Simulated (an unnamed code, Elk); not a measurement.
# InF (model structure): optical spectrum from first principles

Aim: the dielectric function of InF (model structure), and the optical constants that follow from it. The cell was made here by substitution or stacking, whether or not such a phase is known. It was built so: All Cl replaced by F and Tl replaced by In in the Cmcm structure of TlCl. The cell is first relaxed with the unnamed code.

Calculated with Elk 11.2.3 (patched build); DFT, PBEsol, all-electron APW+lo, Dirac cores, scalar-relativistic bands, independent-particle optical response without local fields.

## Step 1: Set-up

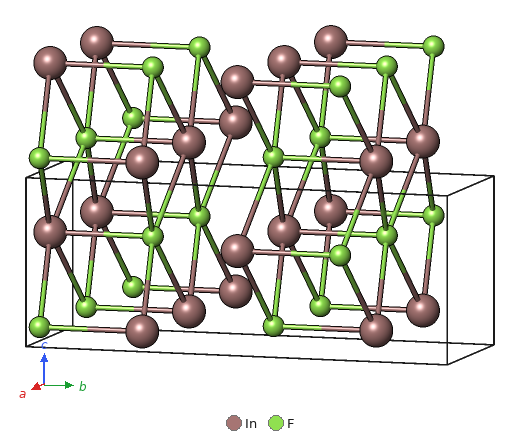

The cell as given, slightly off an axis (indium brown, fluorine green). 2×1×2 cells are drawn. This picture shows the conventional cell, with its axes. Some periodic images of atoms are drawn too.

## Step 2: Relaxation

The structure was built or cut out here, so it is relaxed before any spectrum is computed.

This step: DFT, PBEsol, plane-wave PAW, default files, scalar-relativistic, relaxation (unnamed code).

Input file input.yaml:

```yaml
crystal:
  lattice:
    - [1.76215888, -5.04220746, 0.0]
    - [1.76215888, 5.04220746, 0.0]
    - [0.0, 0.0, 3.89205927]
  atoms:
    - { symbol: In, position: [0.61314502, 0.38685498, 0.25] }
    - { symbol: In, position: [0.38685498, 0.61314502, 0.75] }
    - { symbol: F, position: [0.14349561, 0.85650439, 0.75] }
    - { symbol: F, position: [0.85650439, 0.14349561, 0.25] }
kpoints:
  mp_grid: { grid: [7, 7, 6] }
scf:
  occupations: { method: fermi_dirac, width: 0.05 }
hamiltonian:
  xc: pbesol
output:
  forces: true
  stress: true
  write_density: true
  write_potential: true
  elf: true
  volumetric_format: npy
relax:
  f_tol: 0.02
  max_steps: 50
  cell: {}
```

Command:

```sh
dft run input.yaml --threads 2 --pin off --max-ram 5120MiB --backend cpu --events-out ev --progress --plain --runs-dir out
```

Numbers of over 12 decimals in the logs are rounded to 6 here.

Log:

```text
Engine: dft, aarch64-unknown-linux-gnu
Pseudopotentials: kind: paw
Pseudopotential: In, paw, valence charge 13, recommended cutoff 420 eV (normal), In.paw
Pseudopotential: F, paw, valence charge 7, recommended cutoff 420 eV (normal), F.paw
Functional definition: PBEsol
  exchange = pbesol_x
  correlation = pbesol_c
Crystal: 4 atoms, lattice volume = 69.163 Å³
Basis set: ecut = 420 eV, 1333 PW (Γ), exchange–correlation on 72×72×54 points (8 copies of the dense FFT grid, shifted against one another)
Bands: 24, of which v1, the nominal top of the filled ones, is band 20 counted from 1 (19 counted from 0)
Symmetry: 8 space group operations
Space group: Cmcm (ITA 63), of the structure as read, at distance tolerance 4.1e-5 Å
k-points: 64 of 294
Non-local potential: In, projectors of the file, l = 0: 2, l = 1: 2, l = 2: 2, l = 3: 2
Non-local potential: F, projectors of the file, l = 0: 2, l = 1: 2, l = 2: 1
PAW form: soft (Blöchl's): semilocal exchange-correlation on the pseudo side does not see the compensation charge
PAW frozen core: In, regenerated for the run's functional, and the local potential with it (the file was generated under x = pbe(κ = 0.804, μ = 0.219515), c = pbe(β = 0.066725))
PAW frozen core: F, regenerated for the run's functional, and the local potential with it (the file was generated under x = pbe(κ = 0.804, μ = 0.219515), c = pbe(β = 0.066725))
PAW one-centre angular grid: In, 590 points (default); XC on 64 Gauss nodes
PAW one-centre angular grid: F, 110 points (default); XC on 64 Gauss nodes
Initial density: superposition of atomic densities (neutral atoms: chi_scale 0, normalization atom), corrected by the library's trained network
Initial wavefunctions: pseudopotential atomic-orbital guess
Functional: x = pbesol(κ = 0.804, μ = 0.123457), c = pbesol(β = 0.046)
SCF iter   1: F=—  HF=-12651.983267 eV  |F-HF|=—  |Δ(HF+E_count)|=         —  Δρ=1.56e-2  dr2=1.23e-1  ethr=1.77e-3  ⟨swp⟩=5.9  Hψ=6553  notcnv=0
preconditioner: auto → Resta (q_TF=auto, 2.490 Å⁻¹)  ε∞=4.6  [insulator: Δε(μ)=0.231 eV  Ē_g=14.827 eV  σ=0.050 eV  W_gap=0.80  n_scr=20 (ndim 8)  ℏωp=28.2 eV  f_vac=0.001  D(μ)=0.14/eV (n_scr^D=0)  ε∞_Penn≈4.6]
SCF iter   2: F=—  HF=-12651.953952 eV  |F-HF|=—  |Δ(HF+E_count)|=   2.93e-2  Δρ=4.14e-3  dr2=1.26e-2  ethr=3.08e-4  ⟨swp⟩=2.1  Hψ=2690  notcnv=0
SCF iter   3: F=—  HF=-12651.951165 eV  |F-HF|=—  |Δ(HF+E_count)|=   2.79e-3  Δρ=1.01e-3  dr2=6.46e-4  ethr=3.16e-5  ⟨swp⟩=2.1  Hψ=2211  notcnv=0
SCF iter   4: F=—  HF=-12651.951074 eV  |F-HF|=—  |Δ(HF+E_count)|=   9.09e-5  Δρ=1.19e-4  dr2=1.12e-5  ethr=1.62e-6  ⟨swp⟩=2.7  Hψ=2641  notcnv=0
SCF iter   5: F=—  HF=-12651.951094 eV  |F-HF|=—  |Δ(HF+E_count)|=   1.99e-5  Δρ=4.24e-5  dr2=1.21e-6  ethr=2.80e-8  ⟨swp⟩=2.7  Hψ=2780  notcnv=0
SCF iter   6: F=-12651.951094 eV  HF=-12651.951094 eV  |F-HF|=1.60e-9  |Δ(HF+E_count)|=   7.29e-7  Δρ=9.13e-6  dr2=6.34e-8  ethr=2.50e-10  ⟨swp⟩=6.8  Hψ=10416  notcnv=0
SCF 1 converged in 6 iterations: F = -12651.951094 eV  dr2 = 6.34e-8
  greatest PAW one-centre occupation: 0.985 electrons in one spin orbital (limit 2), on the In atom at site 1 (counted from 0), in its partial waves of l = 2
relax step   1: F+E_penalty+E_count = -12651.95109442 eV  Δ(F+E_penalty+E_count) = +0.000e0 eV  max|allowed force component| = 4.912e-1 eV/Å  Δτ_max = 0.0000 Å  P = +4.214 GPa  Ω = 69.163 Å³  (6 SCF iters, dr2 threshold 1.00e-7 eV, accepted)
Crystal: 4 atoms, lattice volume = 75.180 Å³
Basis set: ecut = 420 eV, 1481 PW (Γ), exchange–correlation on 72×72×54 points (8 copies of the dense FFT grid, shifted against one another)
Initial density: handed on by an earlier stage of this run
Initial wavefunctions: those handed on with the density
iter 1 solved again at ethr=5.46e-4 eV; its pass at ethr=3.10e-3 eV (dr2=2.18e-1 eV) is discarded
SCF iter   1: F=—  HF=-12652.225440 eV  |F-HF|=—  |Δ(HF+E_count)|=         —  Δρ=1.95e-2  dr2=2.18e-1  ethr=5.46e-4  ⟨swp⟩=1.0  Hψ=9466  notcnv=0
preconditioner: auto → Resta (q_TF=auto, 2.456 Å⁻¹)  ε∞=4.4  [insulator: Δε(μ)=0.404 eV  Ē_g=14.742 eV  σ=0.050 eV  W_gap=0.96  n_scr=22 (ndim 8)  ℏωp=27.1 eV  f_vac=0.004  D(μ)=0.02/eV (n_scr^D=0)  ε∞_Penn≈4.4]
SCF iter   2: F=—  HF=-12652.156100 eV  |F-HF|=—  |Δ(HF+E_count)|=   6.93e-2  Δρ=9.44e-3  dr2=3.74e-2  ethr=5.46e-4  ⟨swp⟩=2.5  Hψ=2671  notcnv=0
SCF iter   3: F=—  HF=-12652.140641 eV  |F-HF|=—  |Δ(HF+E_count)|=   1.55e-2  Δρ=2.32e-3  dr2=3.20e-3  ethr=9.35e-5  ⟨swp⟩=2.0  Hψ=2548  notcnv=0
SCF iter   4: F=—  HF=-12652.139666 eV  |F-HF|=—  |Δ(HF+E_count)|=   9.75e-4  Δρ=6.23e-4  dr2=2.39e-4  ethr=7.99e-6  ⟨swp⟩=2.0  Hψ=2048  notcnv=0
SCF iter   5: F=—  HF=-12652.139660 eV  |F-HF|=—  |Δ(HF+E_count)|=   5.71e-6  Δρ=1.28e-4  dr2=1.41e-5  ethr=5.97e-7  ⟨swp⟩=2.7  Hψ=2626  notcnv=0
SCF iter   6: F=—  HF=-12652.139662 eV  |F-HF|=—  |Δ(HF+E_count)|=   1.58e-6  Δρ=4.23e-5  dr2=1.39e-6  ethr=3.53e-8  ⟨swp⟩=2.0  Hψ=2634  notcnv=0
SCF iter   7: F=-12652.139662 eV  HF=-12652.139662 eV  |F-HF|=2.41e-8  |Δ(HF+E_count)|=   6.17e-7  Δρ=7.20e-6  dr2=4.73e-8  ethr=1.00e-9  ⟨swp⟩=8.4  Hψ=10623  notcnv=0
SCF 2 converged in 7 iterations: F = -12652.139662 eV  dr2 = 4.73e-8
relax step   2: F+E_penalty+E_count = -12652.13966238 eV  Δ(F+E_penalty+E_count) = -1.886e-1 eV  max|allowed force component| = 3.710e-1 eV/Å  Δτ_max = 0.1037 Å  P = -0.014 GPa  Ω = 75.180 Å³  energy of the carried Pulay correction = -1.468e-2 eV  (7 SCF iters, dr2 threshold 4.00e-7 eV, accepted)
Crystal: 4 atoms, lattice volume = 77.565 Å³
Basis set: ecut = 420 eV, 1527 PW (Γ), exchange–correlation on 72×72×54 points (8 copies of the dense FFT grid, shifted against one another)
SCF iter   1: F=—  HF=-12652.639966 eV  |F-HF|=—  |Δ(HF+E_count)|=         —  Δρ=3.97e-2  dr2=1.28e0  ethr=3.10e-3  ⟨swp⟩=5.2  Hψ=6266  notcnv=0
preconditioner: auto → Resta (q_TF=auto, 2.443 Å⁻¹)  ε∞=4.4  [insulator: Δε(μ)=0.222 eV  Ē_g=14.497 eV  σ=0.050 eV  W_gap=0.51  n_scr=22 (ndim 8)  ℏωp=26.7 eV  f_vac=0.008  D(μ)=0.22/eV (n_scr^D=0)  ε∞_Penn≈4.4]
SCF iter   2: F=—  HF=-12652.292436 eV  |F-HF|=—  |Δ(HF+E_count)|=   3.48e-1  Δρ=1.51e-2  dr2=1.94e-1  ethr=3.10e-3  ⟨swp⟩=3.0  Hψ=3333  notcnv=0
SCF iter   3: F=—  HF=-12652.228241 eV  |F-HF|=—  |Δ(HF+E_count)|=   6.42e-2  Δρ=2.65e-3  dr2=4.49e-3  ethr=4.84e-4  ⟨swp⟩=2.1  Hψ=2297  notcnv=0
SCF iter   4: F=—  HF=-12652.227538 eV  |F-HF|=—  |Δ(HF+E_count)|=   7.04e-4  Δρ=6.19e-4  dr2=3.46e-4  ethr=1.12e-5  ⟨swp⟩=2.2  Hψ=2217  notcnv=0
SCF iter   5: F=—  HF=-12652.227325 eV  |F-HF|=—  |Δ(HF+E_count)|=   2.12e-4  Δρ=1.87e-4  dr2=3.51e-5  ethr=8.66e-7  ⟨swp⟩=2.2  Hψ=2819  notcnv=0
[...]
relax step   9: F+E_penalty+E_count = -12652.35025867 eV  Δ(F+E_penalty+E_count) = +6.297e-4 eV  max|allowed force component| = 1.861e-3 eV/Å  Δτ_max = 0.0038 Å  P = +0.019 GPa  Ω = 70.551 Å³  energy of the carried Pulay correction = -3.497e-3 eV  (7 SCF iters, dr2 threshold 2.80e-7 eV, accepted)
relax step  10: F+E_penalty+E_count = -12652.38899988 eV  Δ(F+E_penalty+E_count) = -3.874e-2 eV  max|allowed force component| = 1.973e-3 eV/Å  Δτ_max = 0.0000 Å  P = +0.770 GPa  Ω = 70.551 Å³  stress off target by 1.83e0 GPa  SCF on the basis re-selected at this cell (its energy is not comparable with the rows above)  (8 SCF iters)
relax step  11: F+E_penalty+E_count = -12652.39579189 eV  Δ(F+E_penalty+E_count) = -6.792e-3 eV  max|allowed force component| = 6.681e-3 eV/Å  Δτ_max = 0.0316 Å  P = +0.003 GPa  Ω = 72.457 Å³  energy of the carried Pulay correction = -5.466e-3 eV  (6 SCF iters, dr2 threshold 4.00e-7 eV, accepted)
relax step  12: F+E_penalty+E_count = -12652.39576645 eV  Δ(F+E_penalty+E_count) = +2.545e-5 eV  max|allowed force component| = 4.808e-2 eV/Å  Δτ_max = 0.0139 Å  P = -0.139 GPa  Ω = 72.623 Å³  energy of the carried Pulay correction = -5.990e-3 eV  (6 SCF iters, dr2 threshold 2.20e-7 eV, accepted)
relax step  13: F+E_penalty+E_count = -12652.39518932 eV  Δ(F+E_penalty+E_count) = +5.771e-4 eV  max|allowed force component| = 4.546e-2 eV/Å  Δτ_max = 0.0139 Å  P = +0.171 GPa  Ω = 72.892 Å³  energy of the carried Pulay correction = -6.879e-3 eV  (6 SCF iters, dr2 threshold 1.44e-7 eV, accepted)
relax step  14: F+E_penalty+E_count = -12652.39579477 eV  Δ(F+E_penalty+E_count) = -6.054e-4 eV  max|allowed force component| = 3.001e-3 eV/Å  Δτ_max = 0.0057 Å  P = +0.003 GPa  Ω = 72.805 Å³  energy of the carried Pulay correction = -6.593e-3 eV  (6 SCF iters, dr2 threshold 1.56e-7 eV, accepted)
relax step  15: F+E_penalty+E_count = -12652.40448273 eV  Δ(F+E_penalty+E_count) = -8.688e-3 eV  max|allowed force component| = 2.325e-3 eV/Å  Δτ_max = 0.0000 Å  P = +0.068 GPa  Ω = 72.805 Å³  stress off target by 3.00e-1 GPa  SCF on the basis re-selected at this cell (its energy is not comparable with the rows above)  (6 SCF iters)
relax step  16: F+E_penalty+E_count = -12652.40434178 eV  Δ(F+E_penalty+E_count) = +1.409e-4 eV  max|allowed force component| = 6.664e-3 eV/Å  Δτ_max = 0.0062 Å  P = +0.066 GPa  Ω = 73.122 Å³  energy of the carried Pulay correction = -7.897e-4 eV  (6 SCF iters, dr2 threshold 2.25e-7 eV, accepted)
relax step  17: F+E_penalty+E_count = -12652.40377508 eV  Δ(F+E_penalty+E_count) = +5.667e-4 eV  max|allowed force component| = 1.310e-3 eV/Å  Δτ_max = 0.0036 Å  P = +0.002 GPa  Ω = 73.387 Å³  energy of the carried Pulay correction = -1.481e-3 eV  (6 SCF iters, dr2 threshold 6.78e-8 eV, accepted)
relax step  18: F+E_penalty+E_count = -12652.40541160 eV  Δ(F+E_penalty+E_count) = -1.637e-3 eV  max|allowed force component| = 1.676e-3 eV/Å  Δτ_max = 0.0000 Å  P = +0.012 GPa  Ω = 73.387 Å³  stress off target by 7.10e-2 GPa  SCF on the basis re-selected at this cell (its energy is not comparable with the rows above)  (6 SCF iters)
relax step  19: F+E_penalty+E_count = -12652.40499626 eV  Δ(F+E_penalty+E_count) = +4.153e-4 eV  max|allowed force component| = 5.741e-5 eV/Å  Δτ_max = 0.0035 Å  P = +0.011 GPa  Ω = 73.595 Å³  energy of the carried Pulay correction = -5.168e-4 eV  (7 SCF iters, dr2 threshold 1.26e-8 eV, accepted)
iter 1 solved again at ethr=3.97e-8 eV; its pass at ethr=3.10e-3 eV (dr2=1.59e-5 eV) is discarded
SCF iter   1: F=—  HF=-12652.405562 eV  |F-HF|=—  |Δ(HF+E_count)|=         —  Δρ=3.86e-5  dr2=1.36e-7  ethr=3.97e-8  ⟨swp⟩=3.7  Hψ=11203  notcnv=0
preconditioner: auto → Kerker (q_TF=auto, 2.465 Å⁻¹)  [metal: Δε(μ)=0.109 eV  Ē_g=15.005 eV  σ=0.050 eV  W_gap=0.48  n_scr=14 (ndim 8)  ℏωp=27.4 eV  f_vac=0.001  D(μ)=0.44/eV (n_scr^D=0)]
SCF iter   2: F=—  HF=-12652.405559 eV  |F-HF|=—  |Δ(HF+E_count)|=   3.50e-6  Δρ=1.86e-5  dr2=4.06e-8  ethr=3.39e-10  ⟨swp⟩=2.0  Hψ=2817  notcnv=0
SCF iter   3: F=—  HF=-12652.405559 eV  |F-HF|=—  |Δ(HF+E_count)|=   3.50e-7  Δρ=6.99e-6  dr2=5.94e-9  ethr=1.01e-10  ⟨swp⟩=2.2  Hψ=1993  notcnv=0
SCF iter   4: F=—  HF=-12652.405559 eV  |F-HF|=—  |Δ(HF+E_count)|=   4.55e-8  Δρ=7.08e-7  dr2=5.36e-10  ethr=1.48e-11  ⟨swp⟩=2.0  Hψ=2797  notcnv=0
SCF iter   5: F=—  HF=-12652.405559 eV  |F-HF|=—  |Δ(HF+E_count)|=  2.44e-10  Δρ=3.02e-7  dr2=1.16e-10  ethr=1.34e-12  ⟨swp⟩=2.3  Hψ=1967  notcnv=0
SCF iter   6: F=-12652.405559 eV  HF=-12652.405559 eV  |F-HF|=1.82e-12  |Δ(HF+E_count)|=  2.00e-11  Δρ=6.13e-8  dr2=1.03e-11  ethr=1.00e-12  ⟨swp⟩=6.3  Hψ=7273  notcnv=0
SCF 20 converged in 6 iterations: F = -12652.405559 eV  dr2 = 1.03e-11
relax step  20: F+E_penalty+E_count = -12652.40555893 eV  Δ(F+E_penalty+E_count) = -5.627e-4 eV  max|allowed force component| = 9.873e-5 eV/Å  Δτ_max = 0.0000 Å  P = +0.014 GPa  Ω = 73.595 Å³  stress off target by 4.04e-2 GPa  SCF on the basis re-selected at this cell (its energy is not comparable with the rows above)  (6 SCF iters)
basis re-selected at this cell: Δ(F+E_penalty+E_count) = -5.627e-4 eV, ΔP = +0.003 GPa vs the last step (what re-selecting the basis moved, of the pressure what is left beyond the Pulay correction that the steps carried, after the strain that the cell walked since its last selection, with what the two solves' SCF thresholds leave and, on support functions, any second-order correction that the steps lacked; it is no m [...]
SCF converged after 6 iterations
Free energy (F): -12652.405559 eV
Harris-Foulkes:  -12652.405559 eV  (|F-HF|=1.82e-12)
Internal energy: -12652.401928 eV  (E = F + TS)
E sigma→0 (E₀):  -12652.403743 eV
Entropy (-TS):   -0.003631 eV (-0.908 meV/atom)
Fermi energy:    8.098493 eV
--- Per-component energies (eV) ---
  E_band       = -137.212291
  E_kinetic    = 892.079304
  E_local      = -3464.070978  (includes V_loc(G=0)·N_el)
  E_nonlocal   = 883.317464
  E_hartree    = 1339.481311
  E_xc         = -584.918089
  E_vxc        = -402.779476  (∫ρ·V_xc dr)
  E_paw        = -8547.626625  (= ΣΔE_a)
  E_vpaw       = -724.725257  (= ΣTr[D̂ρ^β])
  E_aug_tail   = 0.004087  (compensation charges beyond the density's cutoff)
  E_ewald      = -3171.225093
  E_core_change = 0.556690  (= ΣΔE_core)
  E_smearing   = -0.003631  (= −TS)
  E_closure    = 0.000000  (closes the sum)
  Σ components = -12652.405559   (vs F -12652.405559, Δ=0.00e0)
--- Forces (eV/Å), atoms counted from 1 ---
  atom   1  In    -0.00000000    -0.00004712     0.00000000
  atom   2  In     0.00000000     0.00004712    -0.00000000
  atom   3  F      0.00000000    -0.00009873    -0.00000000
  atom   4  F     -0.00000000     0.00009873     0.00000000
  max |Σ_I F_I| component: 1.39e-17 eV/Å
--- Stress (GPa, compression-positive) ---
        0.012211      -0.000000       0.000000
       -0.000000       0.040396      -0.000000
        0.000000      -0.000000      -0.010325
  P = ⅓ Tr σ = 0.0141 GPa (0.141 kbar)
--- Band table (eV; the first three rows and the last of 64) ---
  k-point 0: bands = [... 16 lower, 3.0068, 3.1441, 3.5625, 6.6111, 9.6467, 12.3019, 14.7889, 14.9300]
  k-point 1: bands = [... 16 lower, 3.0682, 3.5532, 3.6915, 6.5258, 9.9998, 11.0282, 13.5054, 15.0376]
  k-point 2: bands = [... 16 lower, 3.2206, 3.5050, 4.4504, 6.0850, 10.0173, 10.9633, 11.6821, 13.8500]
  k-point 63: bands = [... 16 lower, 3.3852, 3.3852, 5.3435, 5.3435, 9.0173, 9.0173, 14.5419, 14.5419]
--- Relaxed structure (16 steps of the walk, 16 accepted, 4 SCFs on fresh bases) ---
  F+E_penalty+E_count = -12652.40555893 eV   max|allowed force component| = 9.873e-5 eV/Å   (the final SCF, on the basis selected at the relaxed cell)
  cell:  # Å, volume = 73.5947 Å³
    - [1.592620, -5.843866, 0]
    - [1.592620, 5.843866, 0]
    - [0, 0, 3.953701]
  atoms:
    - { symbol: In, position: [0.618460, 0.381540, 0.250000] }
    - { symbol: In, position: [0.381540, 0.618460, 0.750000] }
    - { symbol: F, position: [0.187490, 0.812510, 0.750000] }
    - { symbol: F, position: [0.812510, 0.187490, 0.250000] }
```

The job ended after 49 s (2 threads of Arm Neoverse V2, shared host; peak memory 0.43 GiB; 96 s of CPU time).

Step by step:

| step | energy less that of the first step (eV) | largest force component (eV/Å) | pressure (GPa) | volume (Å³) |
| --- | --- | --- | --- | --- |
| 1 | 0.0000 | 0.4912 | 4.21 | 69.16 |
| 2 | -0.1886 | 0.3710 | -0.01 | 75.18 |
| 3 | -0.2762 | 0.3689 | -2.28 | 77.56 |
| 4 | -0.3258 | 0.2199 | -0.85 | 76.35 |
| 5 | -0.3571 | 0.1500 | -0.21 | 74.34 |
| 6 | -0.3884 | 0.0716 | -0.17 | 71.54 |
| 7 | -0.3965 | 0.0357 | -0.40 | 71.26 |
| 8 | -0.3998 | 0.0109 | 0.21 | 70.12 |
| 9 | -0.3992 | 0.0019 | 0.02 | 70.55 |
| 10* | -0.4379 | 0.0020 | 0.77 | 70.55 |
| 11 | -0.4447 | 0.0067 | 0.00 | 72.46 |
| 12 | -0.4447 | 0.0481 | -0.14 | 72.62 |
| 13 | -0.4441 | 0.0455 | 0.17 | 72.89 |
| 14 | -0.4447 | 0.0030 | 0.00 | 72.81 |
| 15* | -0.4534 | 0.0023 | 0.07 | 72.81 |
| 16 | -0.4532 | 0.0067 | 0.07 | 73.12 |
| 17 | -0.4527 | 0.0013 | 0.00 | 73.39 |
| 18* | -0.4543 | 0.0017 | 0.01 | 73.39 |
| 19 | -0.4539 | 0.0001 | 0.01 | 73.59 |
| 20* | -0.4545 | 0.0001 | 0.01 | 73.59 |

Relaxation steps marked * repeat the geometry before them on a plane-wave basis chosen anew for their cell, so energy and pressure can jump there.

Forces are held to the 8 operations that the run works with; a distortion that breaks them can't arise in this run.

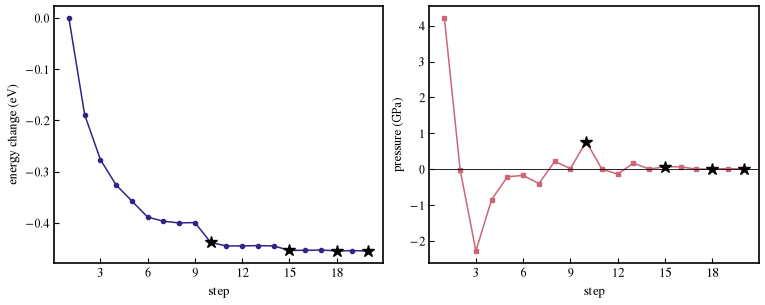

Energy and pressure along the relaxation. Stars mark steps on a basis chosen anew.

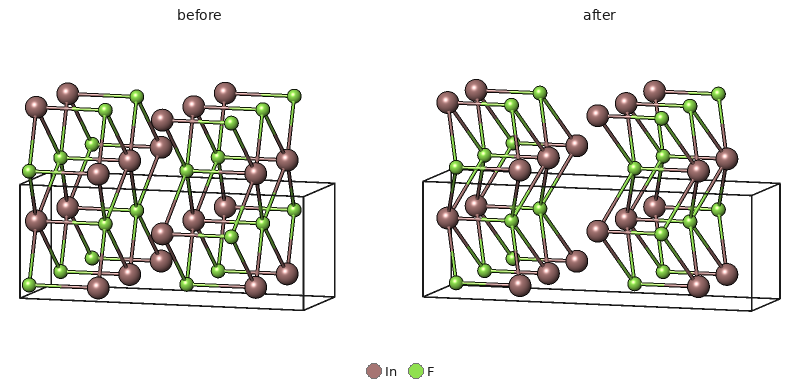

The structure before and after the relaxation, drawn at the same scale.

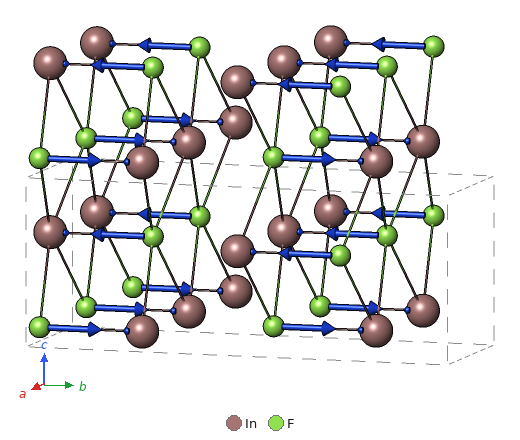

Displacements in the relaxation, exaggerated, measured against the changing cell; the longest in the cell stands for 0.51 Å. 2×1×2 conventional cells are drawn. Some periodic images of atoms are drawn too.

| cell as run | before | after | change |
| --- | --- | --- | --- |
| a (Å) | 5.341 | 6.057 | +13.4 % |
| b (Å) | 5.341 | 6.057 | +13.4 % |
| c (Å) | 3.892 | 3.954 | +1.6 % |
| γ (°) | 141.47 | 149.51 | +5.7 % |
| volume (Å³/atom) | 17.29 | 18.40 | +6.4 % |

The atoms that moved most (Å, as changes of fractional coordinates times the final cell):

| atom | dx | dy | dz | length |
| --- | --- | --- | --- | --- |
| F4 | 0.000 | 0.514 | 0.000 | 0.514 |
| F3 | 0.000 | -0.514 | 0.000 | 0.514 |
| In2 | 0.000 | 0.062 | 0.000 | 0.062 |
| In1 | 0.000 | -0.062 | 0.000 | 0.062 |

The relaxation ends with a largest force component of 9.9e-5 eV/Å and a pressure of 0.01 GPa.

(Continued in part 2 of 2.)

[Machine, clock and banner lines and Python warnings are left out of the logs.]

[Logs are printed without paths, hosts, clocks, repeated set-up lines and the standing remarks that a program may print on its own settings, such as how far it seeks lower states.]

[Hosts, paths, dates, database ids (printed as entryN), source tags and the programs' standing remarks are cut or masked in the printed files.]
